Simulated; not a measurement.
# Single-point calculation of C4H12FInN2

System: C4H12FInN2, SMILES C[N](C)[In]([F])[N](C)C.
Method: UHF, ccsd_t/def2-SVPD.

The geometry was changed on purpose from one at this level: PBE0-D4/def2-TZVP.

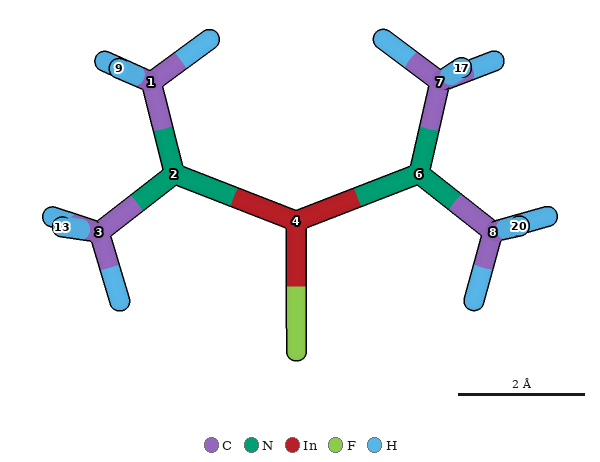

Figure 1. The structure as given in the input (stick view, seen at a tilt; atoms are numbered from 1 in the order of the input). Sticks mark near contacts.

The input
```yaml
crystal:
  periodic: [true, true, true]
  atoms:
    - {symbol: C, position_ang: [2.231534, -1.382985, -0.541406]}
    - {symbol: N, position_ang: [1.387960, -0.401206, -1.321370]}
    - {symbol: C, position_ang: [2.090594, 0.156140, -2.541509]}
    - {symbol: In, position_ang: [-0.283520, 0.581834, -0.528921]}
    - {symbol: F, position_ang: [-0.971766, 2.032260, -1.824548]}
    - {symbol: N, position_ang: [-1.626997, 0.287847, 1.051257]}
    - {symbol: C, position_ang: [-1.329547, -0.575532, 2.255397]}
    - {symbol: C, position_ang: [-2.757426, 1.268770, 1.281174]}
    - {symbol: H, position_ang: [3.209552, -0.913761, -0.139364]}
    - {symbol: H, position_ang: [2.535501, -2.275251, -1.208868]}
    - {symbol: H, position_ang: [1.657087, -1.810728, 0.355002]}
    - {symbol: H, position_ang: [2.355955, -0.693077, -3.277739]}
    - {symbol: H, position_ang: [3.077337, 0.696838, -2.274605]}
    - {symbol: H, position_ang: [1.418996, 0.902067, -3.094874]}
    - {symbol: H, position_ang: [-0.493217, -1.329506, 2.035068]}
    - {symbol: H, position_ang: [-2.264179, -1.182256, 2.559214]}
    - {symbol: H, position_ang: [-1.011320, 0.040296, 3.181541]}
    - {symbol: H, position_ang: [-3.736993, 0.706690, 1.522087]}
    - {symbol: H, position_ang: [-2.940893, 1.907232, 0.347204]}
    - {symbol: H, position_ang: [-2.548658, 1.984328, 2.165258]}
basis:
  gaussian: {orbitals: def2-SVPD}
magnetization: {spin_polarized: true, initial_magnetization: 0}
hamiltonian: {xc: {name: HF}}
correlation: {method: ccsd_t, diis_vectors: 1}
```

Run as:
```bash
dft run in.yaml --threads 4 --pin off --events-out ev --progress --plain --max-ram 66560MiB --backend cuda --devices 0, --max-vram 37GiB
```

Log
```
Error: YAML parse error: error: line 2 column 3: crystal: missing field `lattice` (a structure is typed as `lattice` and `atoms`, a molecule's as `atoms` in Å alone, or read from a run's directory, `checkpoint`)
 --> <input>:2:3
  |
1 | crystal:
2 |   periodic: [true, true, true]
  |   ^ crystal: missing field `lattice` (a structure is typed as `lattice` and `atoms`, a molecule's as `atoms` in Å alone, or read from a run's directory, `checkpoint`)
3 |   atoms:
4 |     - {symbol: C, position_ang: [2.231534, -1.382985, -0.541406]}
  |
```

What the run reported

- outcome: refused by the program
- hardware: 4 CPU threads and a GPU, shared host

A setting was made wrong on purpose: periodic. The program refused the input: “YAML parse error: error: line 2 column 3: crystal: missing field `lattice` (a structure is typed as `lattice` and `atoms`, a molecule's as `atoms` in Å alone, or read from a run's directory, `checkpoint`) --> <input>:2:3 | 1 | crystal: 2 | periodic: [true, true, true] | ^ crystal: missing field `lattice` (a structure …”

The run behind this (20 atoms in its input) lasted 0.05 s of wall time on one NVIDIA H100 GPU, with 4 threads of AMD EPYC 7R13. The machine and GPU were shared, and the program was a development build.
